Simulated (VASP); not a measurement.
# From one sheet to two: 1T-TiS2 monolayer, part 2 of 7

Aim: relax 1T-TiS2 monolayer, place its levels against the vacuum, then find how two sheets stack and bind.

VASP 6.6.1; r2SCAN with rVV10, no spin polarisation; plane waves and PAW (Ti, S).

So far: The starting structure; Relaxing the monolayer.

### 2. Relaxing the monolayer (continued)

Parts of OUTCAR (step 2):

```text
ion  position               nearest neighbor table
   1  0.000  0.000  0.500-   2 2.48   3 2.48   2 2.48   3 2.48   3 2.48   2 2.48
   2  0.333  0.667  0.432-   1 2.48   1 2.48   1 2.48
   3  0.667  0.333  0.568-   1 2.48   1 2.48   1 2.48

  LATTYP: Found a hexagonal cell.
 ALAT       =     3.4100000000
 C/A-ratio  =     6.4516129032

 Subroutine GETGRP returns: Found 12 space group operations
 (whereof 12 operations were pure point group operations)

The static configuration has the point symmetry D_3d.

 Found     19 irreducible k-points:

   k-points           NKPTS =     19   k-points in BZ     NKDIM =     19   number of bands    NBANDS=     14

   dimension x,y,z NGX =    16 NGY =   16 NGZ =  108
   dimension x,y,z NGXF=    32 NGYF=   32 NGZF=  216

   ENCUT  =  350.0 eV  25.72 Ry    5.07 a.u.   5.20  5.20 33.56*2*pi/ulx,y,z

   NELECT =      16.0000    total number of electrons

 k-points in reciprocal lattice and weights: Automatic mesh
   0.00000000  0.00000000  0.00000000       0.007
   0.08333333 -0.00000000  0.00000000       0.042
   0.16666667  0.00000000  0.00000000       0.042
   0.25000000  0.00000000  0.00000000       0.042
   0.33333333 -0.00000000  0.00000000       0.042
   0.41666667  0.00000000  0.00000000       0.042
   0.50000000  0.00000000  0.00000000       0.021
   0.08333333  0.08333333  0.00000000       0.042
   0.16666667  0.08333333  0.00000000       0.083
[...]
0.33333333  0.25000000  0.00000000       0.083
   0.33333333  0.33333333  0.00000000       0.014

 dipolmoment           0.000000      0.000000     -0.000000 electrons x Angstroem

 average (electrostatic) potential at core
       1 -37.7573       2 -97.4725       3 -97.4725

 E-fermi :  -3.3919

 k-point     1 :       0.0000    0.0000    0.0000
  band No.  band energies     occupation
    ...
      4      -6.4901      2.00000
      5      -6.4901      2.00000
      6      -4.9597      2.00000
      7      -3.4820      1.99998
      8      -3.4820      1.99998
      9      -2.9653      0.00000
     10      -2.9653      0.00000
     11      -2.2280      0.00000
     12       0.2772      0.00000
     13       0.2772      0.00000
    ...

 k-point     2 :       0.0833   -0.0000    0.0000
  band No.  band energies     occupation
    ...
      4      -6.7391      2.00000
      5      -6.4615      2.00000
      6      -4.7533      2.00000
      7      -4.1880      2.00000
      8      -3.8851      2.00000
      9      -2.7762      0.00000
     10      -2.5771      0.00000
     11      -2.0822      0.00000
     12      -0.0171      0.00000
     13       0.2004      0.00000
    ...

 k-point     3 :       0.1667    0.0000    0.0000
  band No.  band energies     occupation
    ...
      4      -7.1943      2.00000
      5      -6.3946      2.00000
      6      -5.3474      2.00000
      7      -4.4983      2.00000
      8      -4.3924      2.00000
      9      -2.8106      0.00000
     10      -2.1339      0.00000
     11      -1.8093      0.00000
     12      -0.4545      0.00000
     13       0.0610      0.00000
    ...

  Total       -0.0244154     -0.0244154     -0.0487048      0.0000000      0.0000000     -0.0000000
  in kB       -0.1773422     -0.1773422     -0.3537695      0.0000000      0.0000000     -0.0000000
  external PRESSURE =      -0.2361513 kB  Pullay stress =       0.0000000 kB

  energy-cutoff  :      350.00
  volume of cell :      220.58
      direct lattice vectors                 reciprocal lattice vectors
     3.402547576 -0.000000000  0.000000000     0.293897433  0.169681762  0.000000000
    -1.701273788  2.946692639  0.000000000     0.000000000  0.339363525  0.000000000
     0.000000000  0.000000000 22.000000000     0.000000000  0.000000000  0.045454545

 POSITION                                       TOTAL-FORCE (eV/Angst)
 -----------------------------------------------------------------------------------
      0.00000      0.00000     11.00000         0.000000      0.000000      0.000000
     -0.00000      1.96446      9.58939        -0.000000      0.000000      0.014031
      1.70127      0.98223     12.41061         0.000000     -0.000000     -0.014031
 -----------------------------------------------------------------------------------
    total drift:                                0.000000     -0.000000     -0.000000

  FREE ENERGIE OF THE ION-ELECTRON SYSTEM (eV)
  ---------------------------------------------------
  free  energy   TOTEN  =       -32.6732340940 eV

  energy  without entropy=      -32.6732340370  energy(sigma->0) =      -32.67323407

 reached required accuracy - stopping structural energy minimisation

 vacuum level on the upper side and lower side of the slab         2.560         2.560

 total charge
# of ion       s       p       d       tot
------------------------------------------
    1        0.451   0.817   2.370   3.637
    2        1.346   2.400   0.000   3.745
    3        1.346   2.400   0.000   3.745
--------------------------------------------------
tot          3.142   5.616   2.370  11.128

[... 3 further parts left out ...]
```

CONTCAR:

```
TiS2
   1.00000000000000
     3.4025475762581365   -0.0000000000000000    0.0000000000000000
    -1.7012737881290683    2.9466926386198251    0.0000000000000000
     0.0000000000000000    0.0000000000000000   22.0000000000000000
  Ti              S
     1     2
Direct
     0.0000000000000000    0.0000000000000000    0.5000000000000000
     0.3333333332999970    0.6666666667000030    0.4358813921319417
     0.6666666667000030    0.3333333332999970    0.5641186078680586
```

This run has no spin polarisation, although Ti can carry a moment. The gap is read on the k-mesh alone, so it is an upper bound where the band edges lie off the mesh. The PAW data sets were made with PBE, which is usual practice but a small mismatch for other functionals. The data set Ti keeps the semicore shell frozen, which is cheaper and a little less accurate. The run keeps the 12 symmetry operations of its start, so it cannot find a distortion of lower symmetry.

Relaxation path:

```csv
step,energy less that of the first step (eV),largest force (eV/Å),pressure (GPa),volume (Å³)
1,0.0000,1.1517,-1.67,221.55
2,-0.0823,0.2217,0.32,211.77
3,-0.0835,0.3284,0.09,212.77
4,-0.0990,0.2137,0.07,215.29
5,-0.1125,0.0236,0.04,220.44
6,-0.1125,0.0158,0.03,220.28
7,-0.1125,0.0140,-0.02,220.58
```

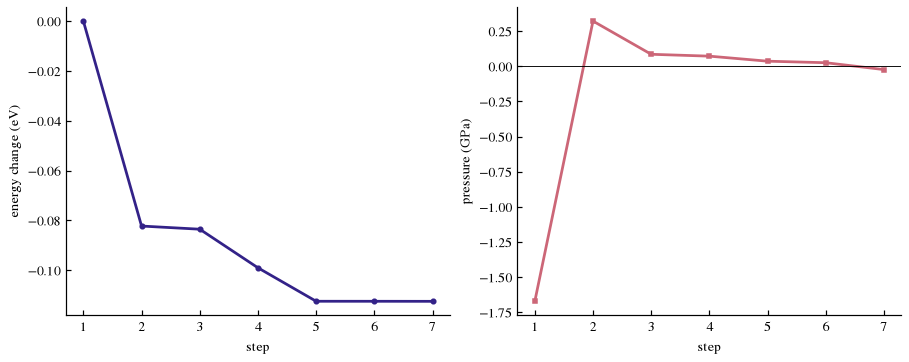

Energy and pressure along the relaxation.

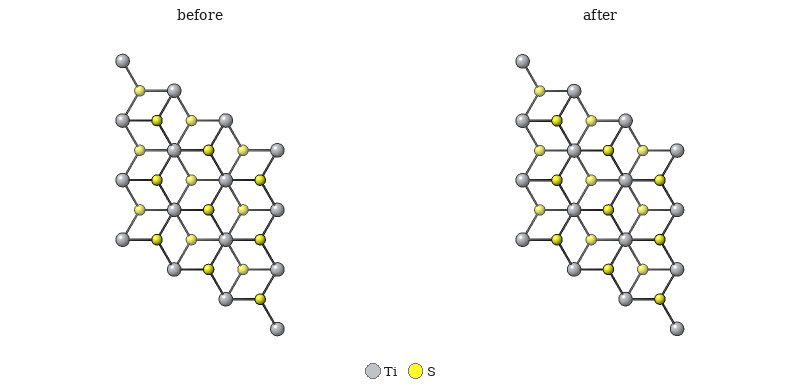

The structure before and after the relaxation, drawn at the same scale.

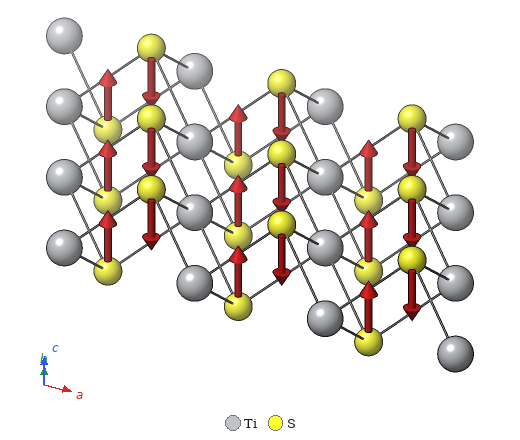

Displacements in the relaxation, exaggerated, measured against the changing cell; the longest in the cell stands for 0.09 Å. 3×3×1 cells are drawn. Some periodic images of atoms are drawn too.

```csv
cell as run,before,after,change
a (Å),3.410,3.403,-0.2 %
b (Å),3.410,3.403,-0.2 %
```

The atoms that moved most (Å, along periodic axes as changes of fractional coordinates times the final cell, across vacuum about the mean position):

```csv
atom,dx,dy,dz,length
S2,0.000,0.000,0.089,0.089
S3,0.000,0.000,-0.089,0.089
```

The relaxed structure:

```cif
data_structure
_symmetry_space_group_name_H-M 'P 1'
_symmetry_Int_Tables_number 1
_cell_length_a 3.4025
_cell_length_b 3.4025
_cell_length_c 22.0000
_cell_angle_alpha 90.000
_cell_angle_beta 90.000
_cell_angle_gamma 120.000
_cell_volume 220.58
loop_
_atom_site_label
_atom_site_type_symbol
_atom_site_fract_x
_atom_site_fract_y
_atom_site_fract_z
_atom_site_occupancy
Ti1 Ti 0.00000 0.00000 0.50000 1
S2 S 0.33333 0.66667 0.43588 1
S3 S 0.66667 0.33333 0.56412 1
```

This step gave:

```
electronic steps               : 88
electrons                      : 16
free energy (TOTEN)            : -32.67 eV
Fermi energy                   : -3.392 eV
metallic                       : no
dipole moment                  : 0, 0, 0 e·Å
gap on the k-mesh              : 0.1822 eV
least direct gap on the k-mesh : 0.5167 eV
```

The run ended after 7 ionic steps, 0.113 eV below its first step, once forces and stress met EDIFFG = -0.015.

### 3. A second relaxation

The plane waves were chosen for the start cell, so the relaxation is repeated from its end.

INCAR reads:

```
SYSTEM = TiS2
PREC = Normal
ENCUT = 350
EDIFF = 1E-06
NELM = 120
ISMEAR = 0
SIGMA = 0.03
LREAL = .FALSE.
ALGO = Normal
METAGGA = R2SCAN
LUSE_VDW = .TRUE.
IVDW_NL = 2
BPARAM = 11.95
CPARAM = 0.0093
LASPH = .TRUE.
NBANDS = 14
LORBIT = 11
LWAVE = .FALSE.
LCHARG = .FALSE.
KPAR = 4
IBRION = 2
NSW = 30
ISIF = 3
EDIFFG = -0.015
POTIM = 0.4
IDIPOL = 3
LDIPOL = .TRUE.
DIPOL = 0.5 0.5 0.5
LATTICE_CONSTRAINTS = .TRUE. .TRUE. .FALSE.
```

POSCAR reads:

```
TiS2
1.0
    3.4025475763      0.0000000000      0.0000000000
   -1.7012737881      2.9466926386      0.0000000000
    0.0000000000      0.0000000000     22.0000000000
Ti S
1 2
Direct
    0.0000000000      0.0000000000      0.5000000000
    0.3333333333      0.6666666667      0.4358813921
    0.6666666667      0.3333333333      0.5641186079
```

KPOINTS reads:

```
Automatic mesh
0
Gamma
12 12 1
0 0 0
```

The projector-augmented-wave data sets are Ti and S (PBE family, release 64).

Launch:

```console
$ mpirun -np 4 vasp_std
```

Log:

```text
[banner, memory and clock lines left out]
running    4 mpi-ranks, on    1 nodes
 distrk:  each k-point on    1 cores,    4 groups
 distr:  one band on    1 cores,    1 groups

 POSCAR found type information on POSCAR TiS
 POSCAR found :  2 types and       3 ions
 [... a notice as in an earlier step ...]

 [... a notice as in an earlier step ...]

 LDA part: xc-table for (None), standard interpolation
 POSCAR, INCAR and KPOINTS ok, starting setup
 FFT: planning ... GRIDC
 FFT: planning ... GRID_SOFT
 FFT: planning ... GRID
 WAVECAR not read
 entering main loop
       N       E                     dE             d eps       ncg     rms          rms(c)
Total rVV10 correction in eV:      0.5053866    20.5150460
Total rVV10 correction in eV:      0.5053866    20.5150460
Total rVV10 correction in eV:      0.5053866    20.5150460
Total rVV10 correction in eV:      0.5053866    20.5150460
DAV:   1     0.963841254866E+02    0.96384E+02   -0.41444E+03   532   0.604E+02
DAV:   2    -0.202067220261E+02   -0.11659E+03   -0.10731E+03   780   0.156E+02
DAV:   3    -0.385928744470E+02   -0.18386E+02   -0.17880E+02   694   0.723E+01
DAV:   4    -0.391170150003E+02   -0.52414E+00   -0.52374E+00   694   0.151E+01
DAV:   5    -0.391307596021E+02   -0.13745E-01   -0.13744E-01   782   0.245E+00    0.181E+01
Total rVV10 correction in eV:      0.5114891    20.5163095
Total rVV10 correction in eV:      0.5114891    20.5163095
Total rVV10 correction in eV:      0.5114891    20.5163095
Total rVV10 correction in eV:      0.5114891    20.5163095
DAV:   6    -0.331758400779E+02    0.59549E+01   -0.86212E+00   708   0.353E+01    0.938E+00
Total rVV10 correction in eV:      0.5066898    20.5183325
Total rVV10 correction in eV:      0.5066898    20.5183325
Total rVV10 correction in eV:      0.5066898    20.5183325
Total rVV10 correction in eV:      0.5066898    20.5183325
DAV:   7    -0.331916656116E+02   -0.15826E-01   -0.44338E+00   702   0.331E+01    0.809E+00
Total rVV10 correction in eV:      0.5077087    20.5166042
Total rVV10 correction in eV:      0.5077087    20.5166042
Total rVV10 correction in eV:      0.5077087    20.5166042
Total rVV10 correction in eV:      0.5077087    20.5166042
DAV:   8    -0.328602681985E+02    0.33140E+00   -0.12563E+00   556   0.192E+01    0.380E+00
Total rVV10 correction in eV:      0.5077898    20.5174018
Total rVV10 correction in eV:      0.5077898    20.5174018
Total rVV10 correction in eV:      0.5077898    20.5174018
Total rVV10 correction in eV:      0.5077898    20.5174018
DAV:   9    -0.326909966849E+02    0.16927E+00   -0.50573E-01   658   0.124E+01    0.123E+00
Total rVV10 correction in eV:      0.5081163    20.5171153
Total rVV10 correction in eV:      0.5081163    20.5171153
Total rVV10 correction in eV:      0.5081163    20.5171153
Total rVV10 correction in eV:      0.5081163    20.5171153
DAV:  10    -0.326720448958E+02    0.18952E-01   -0.52978E-02   612   0.256E+00    0.600E-01
Total rVV10 correction in eV:      0.5083008    20.5171261
Total rVV10 correction in eV:      0.5083008    20.5171261
Total rVV10 correction in eV:      0.5083008    20.5171261
Total rVV10 correction in eV:      0.5083008    20.5171261
DAV:  11    -0.326728319784E+02   -0.78708E-03   -0.27343E-03   718   0.367E-01    0.561E-01
Total rVV10 correction in eV:      0.5109496    20.5171948
Total rVV10 correction in eV:      0.5109496    20.5171948
Total rVV10 correction in eV:      0.5109496    20.5171948
Total rVV10 correction in eV:      0.5109496    20.5171948
DAV:  12    -0.326823420831E+02   -0.95101E-02   -0.32083E-02   744   0.274E+00    0.968E-01
Total rVV10 correction in eV:      0.5110214    20.5171570
Total rVV10 correction in eV:      0.5110214    20.5171570
Total rVV10 correction in eV:      0.5110214    20.5171570
Total rVV10 correction in eV:      0.5110214    20.5171570
DAV:  13    -0.326706304979E+02    0.11712E-01   -0.15951E-02   632   0.211E+00    0.308E-01
Total rVV10 correction in eV:      0.5109229    20.5169374
Total rVV10 correction in eV:      0.5109229    20.5169374
Total rVV10 correction in eV:      0.5109229    20.5169374
Total rVV10 correction in eV:      0.5109229    20.5169374
DAV:  14    -0.326711594326E+02   -0.52893E-03   -0.21371E-03   598   0.280E-01    0.735E-02
Total rVV10 correction in eV:      0.5114704    20.5167077
Total rVV10 correction in eV:      0.5114704    20.5167077
Total rVV10 correction in eV:      0.5114704    20.5167077
Total rVV10 correction in eV:      0.5114704    20.5167077
DAV:  15    -0.326716304648E+02   -0.47103E-03   -0.20682E-04   568   0.975E-02    0.675E-02
Total rVV10 correction in eV:      0.5125496    20.5162271
Total rVV10 correction in eV:      0.5125496    20.5162271
Total rVV10 correction in eV:      0.5125496    20.5162271
Total rVV10 correction in eV:      0.5125496    20.5162271
DAV:  16    -0.326722241532E+02   -0.59369E-03   -0.53048E-04   568   0.143E-01    0.101E-01
Total rVV10 correction in eV:      0.5130409    20.5157984
Total rVV10 correction in eV:      0.5130409    20.5157984
Total rVV10 correction in eV:      0.5130409    20.5157984
Total rVV10 correction in eV:      0.5130409    20.5157984
DAV:  17    -0.326725460793E+02   -0.32193E-03   -0.80021E-05   598   0.584E-02    0.995E-02
Total rVV10 correction in eV:      0.5134866    20.5154768
Total rVV10 correction in eV:      0.5134866    20.5154768
Total rVV10 correction in eV:      0.5134866    20.5154768
Total rVV10 correction in eV:      0.5134866    20.5154768
DAV:  18    -0.326728608788E+02   -0.31480E-03   -0.17222E-04   616   0.101E-01    0.207E-02
Total rVV10 correction in eV:      0.5135557    20.5153559
Total rVV10 correction in eV:      0.5135557    20.5153559
Total rVV10 correction in eV:      0.5135557    20.5153559
Total rVV10 correction in eV:      0.5135557    20.5153559
DAV:  19    -0.326729617563E+02   -0.10088E-03   -0.18258E-05   674   0.297E-02    0.203E-02
Total rVV10 correction in eV:      0.5135384    20.5151611
Total rVV10 correction in eV:      0.5135384    20.5151611
Total rVV10 correction in eV:      0.5135384    20.5151611
Total rVV10 correction in eV:      0.5135384    20.5151611
DAV:  20    -0.326731270765E+02   -0.16532E-03   -0.15649E-05   598   0.322E-02    0.918E-03
Total rVV10 correction in eV:      0.5135111    20.5150979
Total rVV10 correction in eV:      0.5135111    20.5150979
Total rVV10 correction in eV:      0.5135111    20.5150979
Total rVV10 correction in eV:      0.5135111    20.5150979
DAV:  21    -0.326731656049E+02   -0.38528E-04   -0.26747E-06   680   0.167E-02    0.701E-03
Total rVV10 correction in eV:      0.5134857    20.5150517
Total rVV10 correction in eV:      0.5134857    20.5150517
Total rVV10 correction in eV:      0.5134857    20.5150517
Total rVV10 correction in eV:      0.5134857    20.5150517
DAV:  22    -0.326731815633E+02   -0.15958E-04   -0.24021E-06   622   0.113E-02    0.318E-03
Total rVV10 correction in eV:      0.5134851    20.5150469
Total rVV10 correction in eV:      0.5134851    20.5150469
Total rVV10 correction in eV:      0.5134851    20.5150469
Total rVV10 correction in eV:      0.5134851    20.5150469
DAV:  23    -0.326731833555E+02   -0.17922E-05   -0.23689E-07   480   0.480E-03    0.248E-03
Total rVV10 correction in eV:      0.5134859    20.5150465
Total rVV10 correction in eV:      0.5134859    20.5150465
Total rVV10 correction in eV:      0.5134859    20.5150465
Total rVV10 correction in eV:      0.5134859    20.5150465
DAV:  24    -0.326731834541E+02   -0.98626E-07   -0.13835E-07   422   0.368E-03
Total rVV10 correction in eV:      0.5134855    20.5150508
Total rVV10 correction in eV:      0.5134855    20.5150508
Total rVV10 correction in eV:      0.5134855    20.5150508
Total rVV10 correction in eV:      0.5134855    20.5150508
Total rVV10 correction in eV:      0.5134865    20.5150479
Total rVV10 correction in eV:      0.5134865    20.5150479
Total rVV10 correction in eV:      0.5134865    20.5150479
Total rVV10 correction in eV:      0.5134865    20.5150479
   1 F= -.32673183E+02 E0= -.32673183E+02  d E =-.326732E+02
 curvature:   0.00 expect dE= 0.000E+00 dE for cont linesearch  0.000E+00
 trial: gam= 0.00000 g(F)=  0.141E-04 g(S)=  0.150E-04 ort = 0.000E+00 (trialstep = 0.100E+01)
 search vector abs. value=  0.292E-04
 reached required accuracy - stopping structural energy minimisation
```

Run time: 1.9 min. Hardware: 4 MPI ranks of AMD EPYC 7R43, shared host; peak memory 1.1 GiB; 6.1 min of CPU time.

From OUTCAR (step 3):

```text
  LATTYP: Found a hexagonal cell.
 ALAT       =     3.4025475763
 C/A-ratio  =     6.4657435368

The static configuration has the point symmetry D_3d.

 Found     19 irreducible k-points:

   ENCUT  =  350.0 eV  25.72 Ry    5.07 a.u.   5.19  5.19 33.56*2*pi/ulx,y,z

   NELECT =      16.0000    total number of electrons

 dipolmoment           0.000000      0.000000      0.000000 electrons x Angstroem

 E-fermi :  -3.3925

 k-point     1 :       0.0000    0.0000    0.0000
  band No.  band energies     occupation
    ...
      4      -6.4907      2.00000
      5      -6.4907      2.00000
      6      -4.9604      2.00000
      7      -3.4827      1.99998
      8      -3.4827      1.99998
      9      -2.9657      0.00000
     10      -2.9657      0.00000
     11      -2.2285      0.00000
     12       0.2767      0.00000
     13       0.2767      0.00000
    ...

 k-point     2 :       0.0833    0.0000    0.0000
  band No.  band energies     occupation
    ...
      4      -6.7397      2.00000
      5      -6.4621      2.00000
      6      -4.7539      2.00000
      7      -4.1886      2.00000
      8      -3.8857      2.00000
      9      -2.7767      0.00000
     10      -2.5775      0.00000
     11      -2.0826      0.00000
     12      -0.0176      0.00000
     13       0.1999      0.00000
    ...

  Total       -0.0241810     -0.0241810     -0.0493659     -0.0000000     -0.0000000     -0.0000000
  in kB       -0.1756400     -0.1756400     -0.3585717     -0.0000000     -0.0000000     -0.0000000
  external PRESSURE =      -0.2366172 kB  Pullay stress =       0.0000000 kB

  energy-cutoff  :      350.00
  volume of cell :      220.58
      direct lattice vectors                 reciprocal lattice vectors
     3.402547576  0.000000000  0.000000000     0.293897433  0.169681762  0.000000000
    -1.701273788  2.946692639  0.000000000     0.000000000  0.339363525  0.000000000
     0.000000000  0.000000000 22.000000000     0.000000000  0.000000000  0.045454545

 POSITION                                       TOTAL-FORCE (eV/Angst)
 -----------------------------------------------------------------------------------
      0.00000      0.00000     11.00000        -0.000000      0.000000      0.000000
     -0.00000      1.96446      9.58939        -0.000000      0.000000      0.013535
      1.70127      0.98223     12.41061         0.000000     -0.000000     -0.013535
 -----------------------------------------------------------------------------------
    total drift:                               -0.000000     -0.000000     -0.000000

  FREE ENERGIE OF THE ION-ELECTRON SYSTEM (eV)
  ---------------------------------------------------
  free  energy   TOTEN  =       -32.6731834541 eV

  energy  without entropy=      -32.6731833985  energy(sigma->0) =      -32.67318343

 vacuum level on the upper side and lower side of the slab         2.577         2.577

 total charge
# of ion       s       p       d       tot
------------------------------------------
    1        0.451   0.816   2.370   3.637
    2        1.346   2.400   0.000   3.746
    3        1.346   2.400   0.000   3.746
--------------------------------------------------
tot          3.142   5.616   2.370  11.128

[... 4 parts as in an earlier step ...]

[... 7 further parts left out ...]
```

CONTCAR:

```
TiS2
   1.00000000000000
     3.4025475762999999    0.0000000000000000    0.0000000000000000
    -1.7012737881000000    2.9466926386000001    0.0000000000000000
     0.0000000000000000    0.0000000000000000   22.0000000000000000
  Ti              S
     1     2
Direct
     0.0000000000000000    0.0000000000000000    0.5000000000000000
     0.3333333332999970    0.6666666667000030    0.4358813921000007
     0.6666666667000030    0.3333333332999970    0.5641186078999993
```

Little changed from the start: no atom moved by 0.005 Å and no cell edge by 0.1 %.

This step gave:

| Property | Result |
| --- | --- |
| electronic steps | 24 |
| Fermi energy | -3.393 eV |
| gap on the k-mesh | 0.1824 eV |
| least direct gap on the k-mesh | 0.5170 eV |

The start already met the threshold, so nothing moved.

(Continued in part 3 of 7.)

[Lines on the potential files, build, host, timing and source positions are cut from VASP's logs without a mark.]

[Logs are printed without paths, hosts, clocks, repeated set-up lines and the standing remarks that a program may print on its own settings, such as how far it seeks lower states.]

[Hosts, paths, dates, database ids (printed as entryN), source tags and the programs' standing remarks are cut or masked in the printed files.]

[Runs that stopped without an error message from VASP are left out.]

[In band tables of VASP the shares of atoms and orbitals are scaled to a sum of 1 inside the atoms' spheres.]
